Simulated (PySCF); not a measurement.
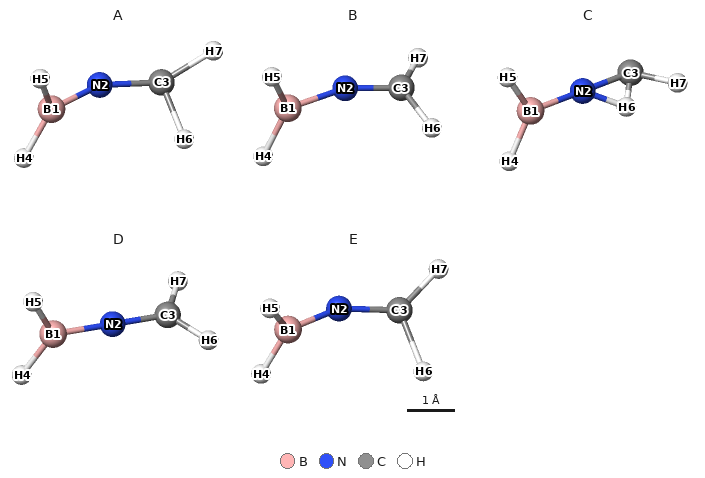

5 geometries from one relaxation of CH4BN, in shuffled order. The picture is a ball-and-stick view, seen at a tilt.

It is one of the separated reactants of a reaction.

Method: RKS PBE-D4/def2-SVP, density fitting (PySCF 2.14.0). 

Q: Put them in the order of the run, from the start to the converged end.

A: C, A, E, B, D. They are steps 0, 4, 9, 14, 32, at +219.0 kcal/mol, +72.7 kcal/mol, +52.4 kcal/mol, +17.0 kcal/mol relative to the last. After 32 geometry steps the energy has fallen by 219.0 kcal/mol. H6 moves most after the best rigid fit: 1.22 Å. By element the largest moves are H 1.22 Å, C 0.56 Å, N 0.27 Å, B 0.16 Å. Some distances before and after: N2–H6 1.020 → 2.070 Å, C3–H6 0.813 → 1.112 Å, B1–H4 1.197 → 1.218 Å, C3–H7 1.094 → 1.113 Å. Bonds break, among them: N2–H6 (1.02 → 2.07 Å). Bond angles that change, for instance: N2–C3–H6 54.9° → 121.6°, H6–C3–H7 76.7° → 116.7°.

The PySCF run behind this (7 atoms in its input) took 2 min (wall time) on 2 threads of Arm Neoverse V1. The host was shared with other jobs.
